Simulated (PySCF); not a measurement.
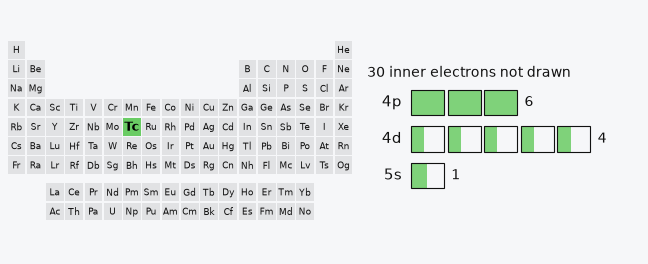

Figure 1. Left, the place of technetium in the periodic table; right, the outer shells of the nominal configuration: a box for each of the 2l + 1 orbitals, shaded by the share of the shell that is filled, with the electron count at the right.

**Atomic calculation, with input and output: Tc²⁺**

System: Tc²⁺, configuration 1s2 2s2 2p6 3s2 3p6 3d10 4s2 4p6 4d4 5s1, multiplicity 6.
Method: unrestricted r2SCAN, aug-cc-pwCVTZ-PP with ECP28, scalar-relativistic core potential (PySCF).

**Summary**

| quantity | value |
| --- | --- |
| outcome | converged |
| total energy (valence electrons, under a core potential) | −79.458756 hartree |
| ⟨S²⟩ | 8.751 |
| ⟨L²⟩ | 6.01 |
| SCF iterations | 6 |
| hardware | 1 CPU thread, shared host |
| CPU time | 2 s (integrals apart) |

**Notes**

The driver held the occupations shell by shell, and empty d levels lie below the filled 5s. The script shown fixes the counts by irreducible representation only, so by itself it can fall to another configuration. This is not the ground configuration of the species.

**Input**
```python
from pyscf import gto, scf, dft, mp, cc
mol = gto.M(atom="Tc 0 0 0", charge=2, spin=5, symmetry="D2h",
            basis="aug-cc-pwCVTZ-PP",
            ecp="aug-cc-pwCVTZ-PP")
mf = dft.UKS(mol, xc="R2SCAN")
mf.irrep_nelec = {'Ag': (3, 1), 'B1g': (1, 0), 'B2g': (1, 0), 'B3g': (1, 0), 'B1u': (1, 1), 'B2u': (1, 1), 'B3u': (1, 1)}
mf.kernel()
```

The script is an equivalent of what the driver set up; the driver started from orbitals of its own, so the log can be shorter than this script's would be, and it computed the properties (radii, ⟨L²⟩, response) afterwards. It held the occupations shell by shell, which the script's counts by irreducible representation don't always enforce.

**Output (extracts)**
```
damping factor = 0
level_shift factor = 0
DIIS = <class 'pyscf.scf.diis.CDIIS'>
diis_start_cycle = 1
diis_space = 10
diis_damp = 0
SCF conv_tol = 1e-09
SCF conv_tol_grad = None
number electrons alpha = 9  beta = 4
XC functionals = R2SCAN
    J. W. Furness, A. D. Kaplan, J. Ning, J. P. Perdew, and J. Sun.,  J. Phys. Chem. Lett. 11, 8208-8215 (2020)
    J. W. Furness, A. D. Kaplan, J. Ning, J. P. Perdew, and J. Sun.,  J. Phys. Chem. Lett. 11, 9248-9248 (2020)
    J. W. Furness, A. D. Kaplan, J. Ning, J. P. Perdew, and J. Sun.,  J. Phys. Chem. Lett. 11, 8208-8215 (2020)
    J. W. Furness, A. D. Kaplan, J. Ning, J. P. Perdew, and J. Sun.,  J. Phys. Chem. Lett. 11, 9248-9248 (2020)
cycle= 1 E= -79.4586081950707  delta_E= -0.00715  |g|= 0.0214  |ddm|= 0.23
cycle= 2 E= -79.4587479181877  delta_E= -0.00014  |g|= 0.00513  |ddm|= 0.0317
cycle= 3 E= -79.4587549648388  delta_E= -7.05e-06  |g|= 0.00124  |ddm|= 0.00683
cycle= 4 E= -79.4587554617319  delta_E= -4.97e-07  |g|= 0.000394  |ddm|= 0.00181
cycle= 5 E= -79.4587555080747  delta_E= -4.63e-08  |g|= 9.29e-06  |ddm|= 0.000557
cycle= 6 E= -79.4587555081461  delta_E= -7.14e-11  |g|= 3.27e-07  |ddm|= 4.67e-05
converged SCF energy = -79.4587555081461  <S^2> = 8.7510616  2S+1 = 6.0003539
```

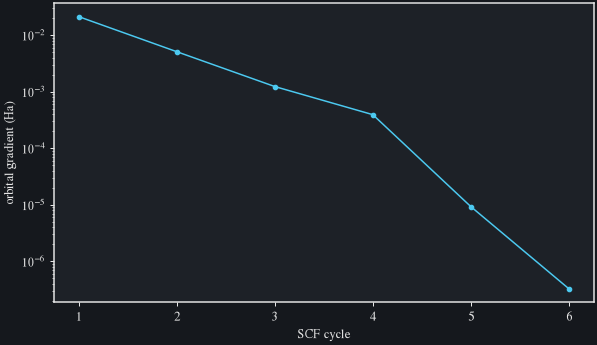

Figure 2. Convergence: orbital gradient against the SCF cycle. The residual falls at every step. It goes from 0.021 to 3.3×10⁻⁷ in 6 steps.

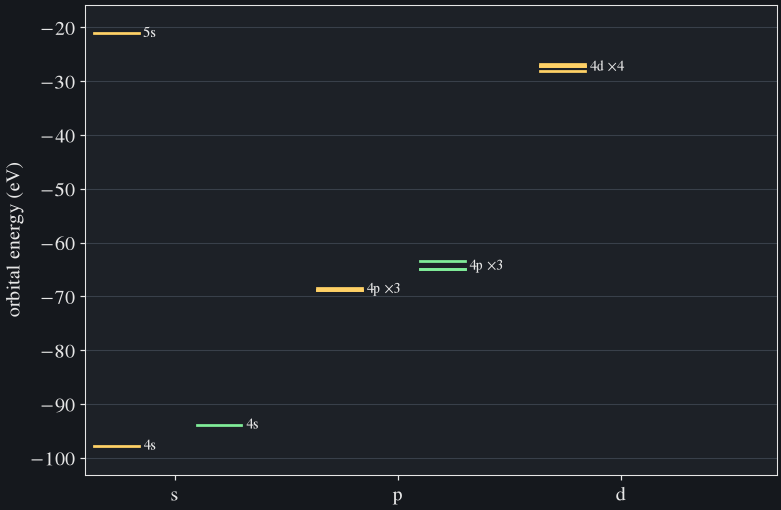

Figure 3. Orbital energies of the mean field, from the top down to −97.8 eV, by angular momentum, α spin at the left of each column and β at the right; ×n counts the orbitals under one label. Empty levels that the record names by l alone aren't drawn. The highest filled orbital is 5s α at −21.1 eV, the lowest empty one d α at −26.4 eV.
